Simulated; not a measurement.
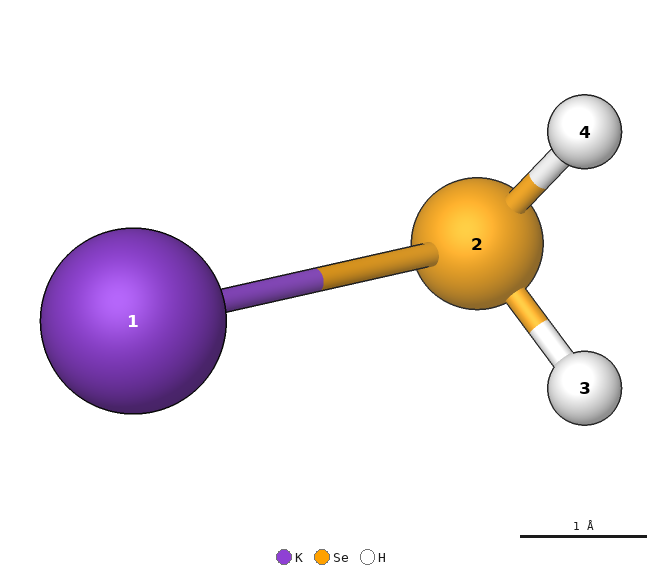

Simulated data, not a measurement (program: the program).

The view is orthographic, and the bar gives the scale. Charge +1, singlet. Geometry: a pair of rigid molecules at a changed separation.

Reconstruct the coordinates (Å) as seen: x to the right, y up, z towards the viewer, origin at the mean of the atomic positions.

```xyz
4
H2KSe
K   -2.49  -0.40   1.66
Se   0.26   0.22  -0.92
H    1.12  -0.93  -0.62
H    1.12   1.11  -0.13
```

Cost: the PBE-D4/def2-TZVPPD run behind this (4 atoms in its input) took 1.5 s of wall time on 2 threads of Arm Neoverse V1. The host was shared, so the time is rough. The program was a development build.
